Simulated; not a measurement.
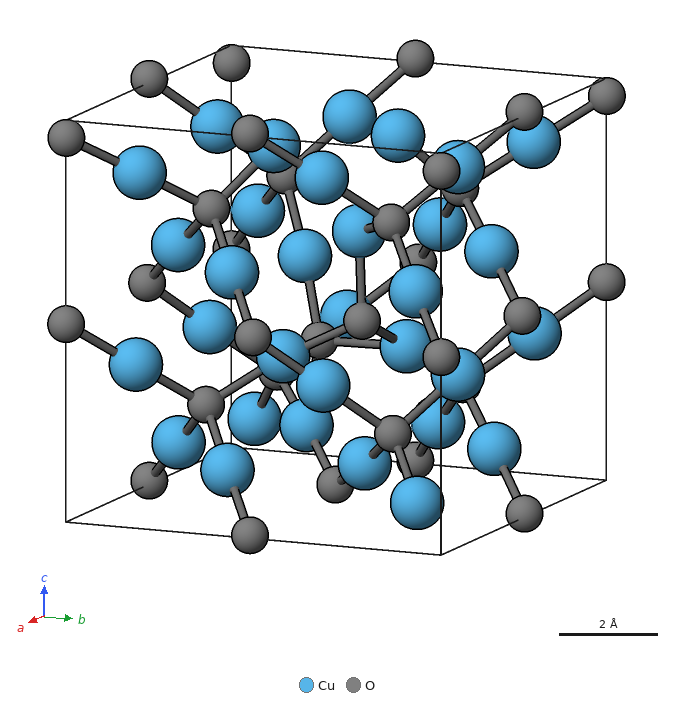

Fig. 1: The structure as given in the input (ball-and-stick view of the cell of the calculation, seen slightly off an axis). Near neighbours in the crystal (not all of them lie inside the picture): Cu has 2 O at 1.80 to 1.96 Å; Cu has 3 O at 1.86 to 2.06 Å; O has 4 Cu at 1.80 to 2.06 Å; O has 3 Cu at 1.86 to 1.87 Å.

**Run report: Cu32O17 (charge +1), single-point calculation (part 1 of 2)**

- system: Cu32O17 (defect cell, 49 atoms in the cell, total charge +1)
- method: DFT, HSE06, PAW, plane waves (unnamed code)

**Log**
```
Pseudopotentials: kind: paw
Functional definition: HSE06
  parameter a = 0.25
  parameter omega = 0.11/bohr
  exchange = pbe_x - a*pbe_x_sr(omega) + a*exact_x_sr(omega)
  correlation = pbe_c
Crystal: 49 atoms, lattice volume = 602.225 Å³
Basis set: ecut = 420 eV, 11753 PW (Γ), exchange–correlation on 120×120×120 points (8 copies of the dense FFT grid, shifted against one another)
Bands: 427, of which v1, the nominal top of the filled ones, is band 355 counted from 1 (354 counted from 0)
Symmetry: 1 space group operations
k-points: 1
Non-local potential: Cu, projectors of the file, l = 0: 3, l = 1: 2, l = 2: 3, l = 3: 1
Non-local potential: O, projectors of the file, l = 0: 2, l = 1: 2, l = 2: 1
PAW form: soft (Blöchl's): semilocal exchange-correlation on the pseudo side does not see the compensation charge
PAW frozen core: Cu, regenerated for the run's functional, and the local potential with it (the file was generated under x = pbe(κ = 0.804, μ = 0.2195149727645171), c = pbe(β = 0.06672455060314922))
PAW frozen core: O, regenerated for the run's functional, and the local potential with it (the file was generated under x = pbe(κ = 0.804, μ = 0.2195149727645171), c = pbe(β = 0.06672455060314922))
PAW one-centre angular grid: Cu, 590 points (default); XC on 64 Gauss nodes
PAW one-centre angular grid: O, 110 points (default); XC on 96 Gauss nodes
Initial density: superposition of atomic densities (chi_scale 0.1, normalization cell, long waves kept (reshape's long-wave potential 0.38 eV rms))
Starting moments: Σ|m| = 1.002 μB on 6 of 49 sites
Initial wavefunctions: pseudopotential atomic-orbital guess
Functional: x = pbe(κ = 0.804, μ = 0.2195149727645171), c = pbe(β = 0.06672455060314922), warm-up for x = pbe(κ = 0.804, μ = 0.2195149727645171) + 0.25 (exact − pbe) at short range (hse, ω = 0.20786987370883472 Å⁻¹), c = pbe(β = 0.06672455060314922); HSE06 as pw.x's `hse` composes it (authors' and Libxc's form: `xc: wpbeh`)
iter 1 solved again at ethr=4.70e-3 eV; its pass at ethr=1.00e-1 eV (dr2=3.33e1 eV) is discarded
SCF iter   1: F=—  HF=-221640.845788 eV  |F-HF|=—  |Δ(HF+E_count)|=         —  Δρ=3.81e-2 (↑3.66e-2 ↓3.81e-2)  dr2=3.46e1  dr2_m=1.30e-1  M=0.989 μB ∫|m|=1.077 μB  β_m=0.30  ethr=4.70e-3  ⟨swp⟩=13.0  Hψ=4481  notcnv=0
preconditioner: auto → none  [insulator: Δε(μ)=0.103 eV  Ē_g=10.178 eV  σ=0.010 eV  W_gap=0.99  n_scr=250 (ndim 8)  ℏωp=32.2 eV  f_vac=0.010  D(μ)=1.14/eV (n_scr^D=0)]
SCF iter   2: F=—  HF=-221647.214354 eV  |F-HF|=—  |Δ(HF+E_count)|=    6.37e0  Δρ=5.21e-2 (↑4.45e-2 ↓5.21e-2)  dr2=7.42e1  dr2_m=1.94e-1  M=0.300 μB ∫|m|=0.400 μB  β_m=0.30  ethr=4.70e-3  ⟨swp⟩=6.0  Hψ=2134  notcnv=0
preconditioner: auto → Kerker (q_TF=auto, 2.804 Å⁻¹)  [metal: Δε(μ)=0.012 eV  Ē_g=10.290 eV  σ=0.010 eV  W_gap=0.30  n_scr=250 (ndim 8)  ℏωp=32.2 eV  f_vac=0.012  D(μ)=45.82/eV (n_scr^D=484)]
spin=Collinear: Kerker preconditioning applied to the charge; magnetization (m = ρ↑ − ρ↓) channel mixes plain (no charge-response kernel on spin).
SCF iter   3: F=—  HF=-221638.262343 eV  |F-HF|=—  |Δ(HF+E_count)|=    8.95e0  Δρ=2.11e-2 (↑1.78e-2 ↓2.11e-2)  dr2=5.36e0  dr2_m=6.90e-2  M=1.474 μB ∫|m|=1.495 μB  β_m=0.30  ethr=4.70e-3  ⟨swp⟩=4.0  Hψ=1850  notcnv=0
SCF iter   4: F=—  HF=-221638.935422 eV  |F-HF|=—  |Δ(HF+E_count)|=   6.73e-1  Δρ=1.73e-2 (↑1.58e-2 ↓1.73e-2)  dr2=3.97e0  dr2_m=6.18e-2  M=1.011 μB ∫|m|=1.131 μB  β_m=0.30  ethr=7.57e-4  ⟨swp⟩=6.0  Hψ=1920  notcnv=0
SCF iter   5: F=—  HF=-221639.272140 eV  |F-HF|=—  |Δ(HF+E_count)|=   3.37e-1  Δρ=1.23e-2 (↑9.61e-3 ↓1.23e-2)  dr2=2.97e0  dr2_m=1.10e-1  M=1.941 μB ∫|m|=1.978 μB  β_m=1.00  ethr=5.60e-4  ⟨swp⟩=3.0  Hψ=1756  notcnv=0
SCF iter   6: F=—  HF=-221639.357409 eV  |F-HF|=—  |Δ(HF+E_count)|=   8.53e-2  Δρ=1.49e-2 (↑1.15e-2 ↓1.49e-2)  dr2=3.54e0  dr2_m=1.41e-1  M=1.000 μB ∫|m|=1.152 μB  β_m=0.30  ethr=4.19e-4  ⟨swp⟩=4.0  Hψ=1764  notcnv=0
SCF iter   7: F=—  HF=-221639.096103 eV  |F-HF|=—  |Δ(HF+E_count)|=   2.61e-1  Δρ=8.00e-3 (↑4.60e-3 ↓8.00e-3)  dr2=6.93e-1  dr2_m=6.73e-2  M=2.140 μB ∫|m|=2.204 μB  β_m=0.30  ethr=4.19e-4  ⟨swp⟩=2.0  Hψ=1708  notcnv=0
SCF iter   8: F=—  HF=-221639.123137 eV  |F-HF|=—  |Δ(HF+E_count)|=   2.70e-2  Δρ=6.39e-3 (↑6.39e-3 ↓5.86e-3)  dr2=3.44e-1  dr2_m=1.36e-1  M=2.893 μB ∫|m|=2.961 μB  β_m=1.00  ethr=9.78e-5  ⟨swp⟩=5.0  Hψ=1793  notcnv=0
SCF iter   9: F=—  HF=-221639.125926 eV  |F-HF|=—  |Δ(HF+E_count)|=   2.79e-3  Δρ=2.83e-3 (↑2.83e-3 ↓2.10e-3)  dr2=1.14e-1  dr2_m=1.31e-2  M=2.994 μB ∫|m|=3.107 μB  β_m=0.30  ethr=4.85e-5  ⟨swp⟩=4.5  Hψ=1720  notcnv=0
SCF iter  10: F=—  HF=-221639.171784 eV  |F-HF|=—  |Δ(HF+E_count)|=   4.59e-2  Δρ=2.27e-3 (↑2.27e-3 ↓1.60e-3)  dr2=5.34e-2  dr2_m=1.25e-2  M=2.997 μB ∫|m|=3.139 μB  β_m=0.30  ethr=1.61e-5  ⟨swp⟩=3.5  Hψ=1720  notcnv=0
SCF iter  11: F=—  HF=-221639.195733 eV  |F-HF|=—  |Δ(HF+E_count)|=   2.39e-2  Δρ=1.79e-3 (↑1.73e-3 ↓1.79e-3)  dr2=2.08e-2  dr2_m=1.37e-2  M=2.998 μB ∫|m|=3.163 μB  β_m=0.30  ethr=7.53e-6  ⟨swp⟩=5.5  Hψ=1803  notcnv=0
SCF iter  12: F=—  HF=-221639.201633 eV  |F-HF|=—  |Δ(HF+E_count)|=   5.90e-3  Δρ=1.42e-3 (↑1.39e-3 ↓1.42e-3)  dr2=7.24e-3  dr2_m=9.39e-3  M=2.998 μB ∫|m|=3.186 μB  β_m=0.30  ethr=2.93e-6  ⟨swp⟩=6.0  Hψ=1858  notcnv=0
SCF iter  13: F=—  HF=-221639.206748 eV  |F-HF|=—  |Δ(HF+E_count)|=   5.12e-3  Δρ=1.21e-3 (↑1.13e-3 ↓1.21e-3)  dr2=2.66e-3  dr2_m=6.76e-3  M=2.999 μB ∫|m|=3.203 μB  β_m=0.30  ethr=1.02e-6  ⟨swp⟩=4.5  Hψ=1671  notcnv=0
Mixer restart at iter 13: flushing history
spin-set hold released at iteration 13 (site moments contracting): the magnetisation degrees of freedom join the quasi-Newton model from the next iteration; the mixer history was flushed
SCF iter  14: F=—  HF=-221639.210869 eV  |F-HF|=—  |Δ(HF+E_count)|=   4.12e-3  Δρ=9.87e-4 (↑9.25e-4 ↓9.87e-4)  dr2=1.96e-3  dr2_m=4.55e-3  M=2.999 μB ∫|m|=3.219 μB  β_m=0.65  ethr=3.75e-7  ⟨swp⟩=5.5  Hψ=1668  notcnv=0  defer=1
SCF iter  15: F=—  HF=-221639.220584 eV  |F-HF|=—  |Δ(HF+E_count)|=   9.71e-3  Δρ=1.86e-3 (↑9.02e-4 ↓1.86e-3)  dr2=3.12e-2  dr2_m=1.90e-3  M=3.000 μB ∫|m|=3.269 μB  β_m=0.28  ethr=2.77e-7  ⟨swp⟩=5.5  Hψ=2739  notcnv=0  recentre
SCF iter  16: F=—  HF=-221639.216059 eV  |F-HF|=—  |Δ(HF+E_count)|=   4.52e-3  Δρ=5.03e-4 (↑4.12e-4 ↓5.03e-4)  dr2=1.21e-3  dr2_m=1.00e-3  M=3.000 μB ∫|m|=3.254 μB  β_m=0.50  ethr=2.77e-7  ⟨swp⟩=4.0  Hψ=2588  notcnv=0
SCF iter  17: F=—  HF=-221639.216745 eV  |F-HF|=—  |Δ(HF+E_count)|=   6.86e-4  Δρ=2.89e-4 (↑1.72e-4 ↓2.89e-4)  dr2=1.08e-3  dr2_m=3.33e-5  M=3.000 μB ∫|m|=3.279 μB  β_m=0.41  ethr=1.71e-7  ⟨swp⟩=3.0  Hψ=1964  notcnv=0
SCF iter  18: F=—  HF=-221639.216639 eV  |F-HF|=—  |Δ(HF+E_count)|=   1.05e-4  Δρ=1.24e-4 (↑6.40e-5 ↓1.24e-4)  dr2=3.55e-4  dr2_m=1.36e-5  M=3.000 μB ∫|m|=3.280 μB  β_m=0.44  ethr=1.52e-7  ⟨swp⟩=3.0  Hψ=1637  notcnv=0
SCF iter  19: F=—  HF=-221639.216643 eV  |F-HF|=—  |Δ(HF+E_count)|=   4.02e-6  Δρ=8.28e-5 (↑6.01e-5 ↓8.28e-5)  dr2=2.01e-4  dr2_m=4.01e-6  M=3.000 μB ∫|m|=3.280 μB  β_m=0.48  ethr=5.00e-8  ⟨swp⟩=2.5  Hψ=1565  notcnv=0
Initial density: handed on by an earlier stage of this run
Starting moments: Σ|m| = 1.002 μB on 6 of 49 sites; this step starts from the density that it was given
Initial wavefunctions: those handed on with the density
Functional: x = pbe(κ = 0.804, μ = 0.2195149727645171) + 0.25 (exact − pbe) at short range (hse, ω = 0.20786987370883472 Å⁻¹), c = pbe(β = 0.06672455060314922); HSE06 as pw.x's `hse` composes it (authors' and Libxc's form: `xc: wpbeh`)
Exchange kernel: α = 0.2500, screened, ω = 0.2079 Å⁻¹, Wigner–Seitz truncation, v(0) = 812.3253 eV·Å³, q-mesh 1×1×1, nearest image of the exchange supercell L = 8.44 Å, pair-density grid 45×45×45, without the augmentation charges, whose exchange is taken in its separable form (sized by the pseudopotential files, 60×60×60 at the most), smooth part of the exchange summed in real space on grids 42×48
Frozen-core exchange: fock
preconditioner: auto → none  [insulator: Δε(μ)=0.687 eV  Ē_g=12.854 eV  σ=0.010 eV  W_gap=1.00  n_scr=250 (ndim 8)  ℏωp=32.2 eV  f_vac=0.025  D(μ)=0.00/eV (n_scr^D=0)]
hybrid outer 1: dexx = +1.449e0 eV, tail = 5.80e-3 eV
preconditioner: auto → none  [insulator: Δε(μ)=0.873 eV  Ē_g=12.555 eV  σ=0.010 eV  W_gap=1.00  n_scr=250 (ndim 8)  ℏωp=32.2 eV  f_vac=0.036  D(μ)=0.00/eV (n_scr^D=0)]
SCF iter  16: F=—  HF=-221605.986271 eV  |F-HF|=—  |Δ(HF+E_count)|=  5.82e-11  Δρ=1.93e-7 (↑1.91e-7 ↓1.93e-7)  dr2=5.22e-10  dr2_m=8.62e-11  M=3.000 μB ∫|m|=3.860 μB  β_m=0.47  ethr=1.04e-11 (applied; sched 1.00e-12)  ⟨swp⟩=6.0  Hψ=1579  notcnv=0
SCF iter  17: F=-221605.986271 eV  HF=-221605.986271 eV  |F-HF|=2.33e-10  |Δ(HF+E_count)|=  5.82e-11  Δρ=1.13e-7 (↑1.13e-7 ↓1.08e-7)  dr2=1.42e-10  dr2_m=3.09e-11  M=3.000 μB ∫|m|=3.860 μB  ethr=1.04e-11 (applied; sched 1.00e-12)  ⟨swp⟩=3.5  Hψ=1568  notcnv=0
SCF 3 converged in 17 iterations: F = -221605.986271 eV  dr2 = 1.42e-10
  Residual-converged pass: ⟨swp⟩=3.0  Hψ=1672  notcnv=0  max |occ|·‖R‖ = 2.4e-7 eV (tolerance 2.7e-7 eV)  dr2=1.67e-10  dr2_m=3.34e-11  dr2_onsite=7.59e-11  max |Δocc| = 0.0e0
  greatest PAW one-centre occupation: 1.000 electrons in one spin orbital (limit 2), on the Cu atom at site 7 (counted from 0), in its partial waves of l = 1
hybrid outer 2: dexx = +1.753e-4 eV, tail = 4.62e-6 eV, Δε = 1.94e-2 eV (about 8.64e-4 eV left of the loop's levels), ΔF = 4.10e-2 eV/Å (tail 7.33e-3)
SCF iter   1: F=—  HF=-221605.986264 eV  |F-HF|=—  |Δ(HF+E_count)|=         —  Δρ=1.42e-5 (↑1.65e-6 ↓1.42e-5)  dr2=1.68e-6  dr2_m=2.98e-7  M=3.000 μB ∫|m|=3.860 μB  β_m=0.30  ethr=3.26e-9  ⟨swp⟩=15.5  Hψ=2046  notcnv=0
preconditioner: auto → none  [insulator: Δε(μ)=0.874 eV  Ē_g=12.556 eV  σ=0.010 eV  W_gap=1.00  n_scr=250 (ndim 8)  ℏωp=32.2 eV  f_vac=0.036  D(μ)=0.00/eV (n_scr^D=0)]
SCF iter   2: F=—  HF=-221605.986264 eV  |F-HF|=—  |Δ(HF+E_count)|=   4.16e-7  Δρ=1.12e-5 (↑6.11e-6 ↓1.12e-5)  dr2=3.33e-7  dr2_m=3.63e-7  M=3.000 μB ∫|m|=3.860 μB  β_m=0.43  ethr=1.61e-10  ⟨swp⟩=6.0  Hψ=1913  notcnv=0  defer=10
SCF iter   3: F=—  HF=-221605.986264 eV  |F-HF|=—  |Δ(HF+E_count)|=   1.32e-7  Δρ=7.38e-6 (↑5.74e-6 ↓7.38e-6)  dr2=1.32e-7  dr2_m=1.97e-7  M=3.000 μB ∫|m|=3.860 μB  β_m=0.68  ethr=3.79e-11  ⟨swp⟩=7.0  Hψ=2023  notcnv=0  defer=8
SCF iter   4: F=—  HF=-221605.986265 eV  |F-HF|=—  |Δ(HF+E_count)|=   2.49e-7  Δρ=8.72e-6 (↑5.60e-6 ↓8.72e-6)  dr2=9.99e-7  dr2_m=5.04e-8  M=3.000 μB ∫|m|=3.860 μB  β_m=0.56  ethr=1.63e-11  ⟨swp⟩=6.0  Hψ=2293  notcnv=0  defer=6  recentre
SCF iter   5: F=—  HF=-221605.986264 eV  |F-HF|=—  |Δ(HF+E_count)|=   2.01e-7  Δρ=2.82e-6 (↑1.56e-6 ↓2.82e-6)  dr2=1.01e-7  dr2_m=7.16e-9  M=3.000 μB ∫|m|=3.860 μB  β_m=0.54  ethr=1.63e-11  ⟨swp⟩=6.0  Hψ=2243  notcnv=0  defer=2
SCF iter   6: F=—  HF=-221605.986264 eV  |F-HF|=—  |Δ(HF+E_count)|=   1.66e-8  Δρ=1.79e-6 (↑1.09e-6 ↓1.79e-6)  dr2=4.28e-8  dr2_m=3.61e-9  M=3.000 μB ∫|m|=3.860 μB  β_m=0.51  ethr=1.35e-11  ⟨swp⟩=5.0  Hψ=1695  notcnv=0  defer=6
SCF iter   7: F=—  HF=-221605.986264 eV  |F-HF|=—  |Δ(HF+E_count)|=   1.66e-9  Δρ=7.98e-7 (↑6.58e-7 ↓7.98e-7)  dr2=7.56e-9  dr2_m=1.08e-9  M=3.000 μB ∫|m|=3.860 μB  β_m=0.51  ethr=1.06e-11 (applied; sched 4.93e-12)  ⟨swp⟩=5.0  Hψ=1616  notcnv=0  defer=10
SCF iter   8: F=—  HF=-221605.986264 eV  |F-HF|=—  |Δ(HF+E_count)|=   1.51e-9  Δρ=6.11e-7 (↑3.45e-7 ↓6.11e-7)  dr2=2.39e-9  dr2_m=9.76e-10  M=3.000 μB ∫|m|=3.860 μB  β_m=0.60  ethr=1.90e-11 (applied; sched 1.00e-12)  ⟨swp⟩=2.0  Hψ=1563  notcnv=0
SCF iter   9: F=—  HF=-221605.986264 eV  |F-HF|=—  |Δ(HF+E_count)|=   1.57e-9  Δρ=5.63e-7 (↑3.09e-7 ↓5.63e-7)  dr2=3.30e-9  dr2_m=3.98e-10  M=3.000 μB ∫|m|=3.860 μB  β_m=0.51  ethr=1.90e-11 (applied; sched 1.00e-12)  ⟨swp⟩=2.0  Hψ=1563  notcnv=0
SCF iter  10: F=—  HF=-221605.986264 eV  |F-HF|=—  |Δ(HF+E_count)|=  3.78e-10  Δρ=2.30e-7 (↑1.96e-7 ↓2.30e-7)  dr2=5.54e-10  dr2_m=1.53e-10  M=3.000 μB ∫|m|=3.860 μB  β_m=0.51  ethr=1.87e-11 (applied; sched 1.00e-12)  ⟨swp⟩=3.5  Hψ=1570  notcnv=0
SCF iter  11: F=—  HF=-221605.986264 eV  |F-HF|=—  |Δ(HF+E_count)|=  1.16e-10  Δρ=1.39e-7 (↑1.16e-7 ↓1.39e-7)  dr2=2.10e-10  dr2_m=3.21e-11  M=3.000 μB ∫|m|=3.860 μB  β_m=0.45  ethr=1.90e-11 (applied; sched 1.00e-12)  ⟨swp⟩=2.0  Hψ=1563  notcnv=0
SCF iter  12: F=-221605.986264 eV  HF=-221605.986264 eV  |F-HF|=5.82e-11  |Δ(HF+E_count)|=  5.82e-11  Δρ=8.08e-8 (↑5.47e-8 ↓8.08e-8)  dr2=5.08e-11  dr2_m=1.49e-11  M=3.000 μB ∫|m|=3.860 μB  ethr=1.87e-11 (applied; sched 1.00e-12)  ⟨swp⟩=3.5  Hψ=1567  notcnv=0
SCF 4 converged in 12 iterations: F = -221605.986264 eV  dr2 = 5.08e-11
  Residual-converged pass: ⟨swp⟩=3.0  Hψ=1570  notcnv=0  max |occ|·‖R‖ = 2.5e-7 eV (tolerance 2.7e-7 eV)  dr2=5.91e-11  dr2_m=1.59e-11  dr2_onsite=2.67e-11  max |Δocc| = 0.0e0
hybrid outer 3: dexx = +1.922e-6 eV, tail = 2.14e-8 eV, Δε = 3.11e-3 eV (about 1.95e-4 eV left of the loop's levels), ΔF = 1.92e-3 eV/Å (tail 2.88e-4)
WARN: the filled states extend beyond the cell (their overlap across the Brillouin zone is 0.244, against 0 in a metal and nearly 1 for localised states). With one k-point a hybrid's gap, moments and forces can then be wrong. Use a denser k-mesh, or a larger cell for a defect
NSCF: frozen V_eff on 1 k-points
this state was not tested for a lower state beside it, because the functional holds exact exchange (a hybrid, or Hartree-Fock), whose exchange loop this test does not read (fock_operator); the stability check (scf.self_checks: high) cannot read this state: a pseudopotential is PAW: the check reads norm-conserving sets alone
hybrid SCF converged: 3 outer / 38 inner (+26 warm-up), last move |dexx| = 1.92e-6 eV, tail = 2.14e-8 eV
Magnetization: 3.0000 μB (356.0000 up, 353.0000 down)
Absolute magnetization: 3.8789 μB (∫|ρ↑−ρ↓|, with the PAW one-centre terms)
Spin contamination: 0.0695 ħ² per cell (⟨S²⟩ above its minimum at these occupations)
Per-site moments (μB) at R_I (Å): [(0.01629226702030191, 0.7407070816662138), (-6.716431246552693e-5, 0.7667704932820507), (0.02676209282921556, 0.7594948196057414), (0.009469579550439802, 0.7549754669629228), (0.02783379512296283, 0.759373469732038), (0.009978423782097337, 0.7549383985002889), (0.04497617882750595, 0.76390562108068), (0.08195116497171949, 0.7660022429659519), (0.5374167053280315,
Free energy (F): -221605.986264 eV
Harris-Foulkes:  -221605.986264 eV  (|F-HF|=5.82e-11)
Internal energy: -221605.986264 eV  (E = F + TS)
E sigma→0 (E₀):  -221605.986264 eV
Fermi energy:    10.859963 eV
--- Per-component energies (eV) ---
  E_band       = -16403.192688
  E_kinetic    = 12562.333329
  E_local      = -157316.435743  (includes V_loc(G=0)·N_el)
  E_nonlocal   = 13699.495293
  E_hartree    = 69017.544220
  E_xc         = -3248.163138
  E_vxc        = -4138.053042  (∫ρ·V_xc dr)
  E_exx        = -3815.771349  (= α·E_x^exact, valence–valence)
  E_paw        = -53177.305277  (= ΣΔE_a)
  E_vpaw       = -11614.126528  (= ΣTr[D̂ρ^β])
  E_aug_tail   = 0.048341  (compensation charges beyond the density's cutoff)
  E_ewald      = -99320.070209
  E_core_change = -7.661726  (= ΣΔE_core)
  E_smearing   = -0.000000  (= −TS)
  E_closure    = -0.000005  (closes the sum)
  E_deformation_potential = 17.032708  (in the stress; not in F)
  Σ components = -221605.986264   (vs F -221605.986264, Δ=0.00e0)
```

Cost: the HSE06 single point behind this (49 atoms in its input) took 1.9 min on one NVIDIA H100 GPU, with 4 threads of AMD EPYC 7R13. Launch command: `dft run in.yaml --threads 4 --pin off --max-ram 61750MiB --runs-dir r --events-out ev --progress --plain --backend cuda --devices 0, --max-vram 37GiB`. The host was shared with other jobs. The unnamed code was a development build.
